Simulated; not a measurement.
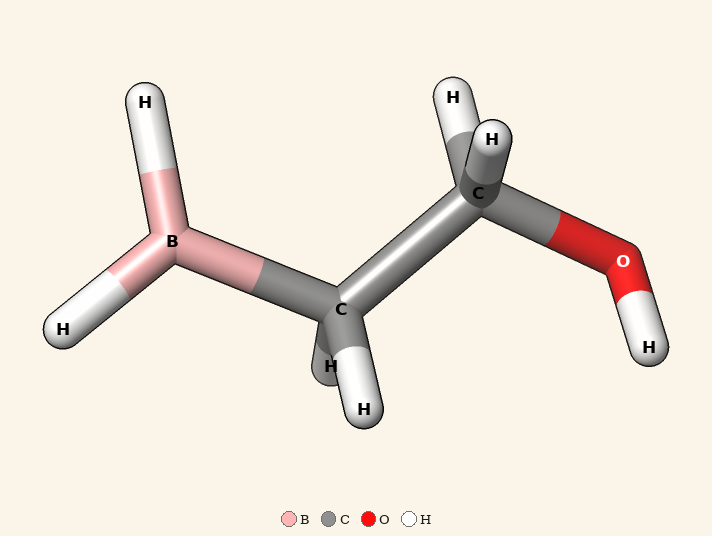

Stick drawing of a structure.

The computed structure is the end point of a PBE0-D4/def2-TZVP optimisation.

Identify the structure.

Formula C2H7BO. As SMILES it reads `BCCO`. It has no ring. Among its groups: alcohol, B–H bond. The point group is C1. Coordination: 1 B trigonal planar; 2 C tetrahedral; 1 O bent.

The parts below concern this one geometry. Atoms keep their numbers from picture to picture.

### Levels of theory compared

Program: an electronic-structure code.

At this fixed geometry, give HOMO–LUMO gap (eV), dipole (D) at these levels: B3LYP-D4/def2-TZVPP; PBE-D4/def2-TZVPP; r2SCAN-D4/def2-TZVPP; ωB97M-V/def2-TZVPP.

| level | HOMO–LUMO gap (eV) | dipole (D) |
| --- | --- | --- |
| B3LYP-D4/def2-TZVPP | 5.90 | 1.45 |
| PBE-D4/def2-TZVPP | 3.72 | 1.38 |
| r2SCAN-D4/def2-TZVPP | 4.48 | 1.42 |
| ωB97M-V/def2-TZVPP | 10.74 | 1.46 |

### Vibrations

Harmonic vibrations computed with RKS PBE0-D4/def2-TZVP at a stationary point of the same level.

**List the wavenumbers.**

27 modes: 90, 186, 236, 283, 455, 534, 771, 849, 990, 1045, 1084, 1094, 1155, 1217, 1266, 1320, 1372, 1398, 1424, 1502, 2571, 2649, 2964, 3005, 3038, 3101, 3860 cm⁻¹.

### Charges

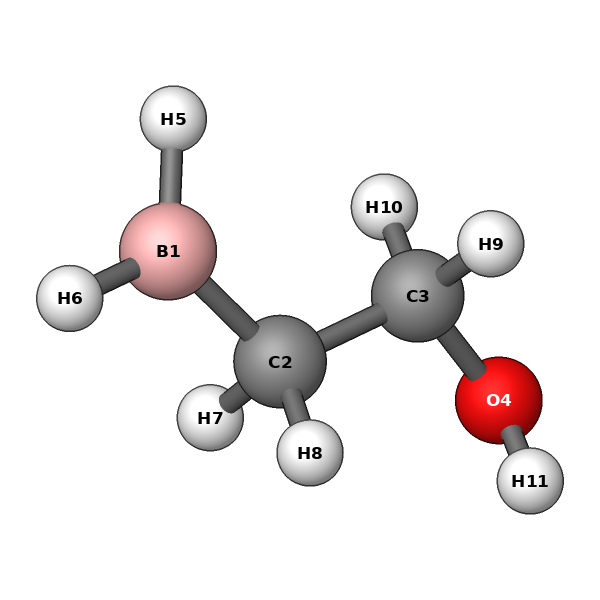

The questions are on Mulliken charges. Method: RKS B3LYP-D4/def2-TZVPP.

**Which atom carries the highest charge (most positive or least negative)?**

H11 (0.17 e).

**And the lowest?**

O4 (−0.34 e).

List the Mulliken charges.

```json
{"atom": "B1", "value (e)": "−0.11"}
{"atom": "C2", "value (e)": "−0.14"}
{"atom": "C3", "value (e)": "0.07"}
{"atom": "O4", "value (e)": "−0.34"}
{"atom": "H5", "value (e)": "0.03"}
{"atom": "H6", "value (e)": "0.04"}
{"atom": "H7", "value (e)": "0.08"}
{"atom": "H8", "value (e)": "0.07"}
{"atom": "H9", "value (e)": "0.06"}
{"atom": "H10", "value (e)": "0.07"}
{"atom": "H11", "value (e)": "0.17"}
```

Mulliken values depend strongly on the basis set and can even reverse the polarity of a bond.

Wall times with 11 atoms in the input: PBE-D4/def2-TZVPP single point, 1.6 s; r2SCAN-D4/def2-TZVPP single point, 2.4 s; B3LYP-D4/def2-TZVPP single point, 2.6 s; wB97M-V/def2-TZVPP single point, 6 s; PBE0-D4/def2-TZVP relaxation, 23 s; PBE0-D4/def2-TZVP vibrational analysis, 74 s. They ran on 2 threads of Intel Xeon 6975P-C. Launch command: `dft run in.yaml --threads 2 --pin off --events-out ev --progress --plain --max-ram 4352MiB`. Each time covers all that its run computed. The hosts were shared, and the program was a development build.
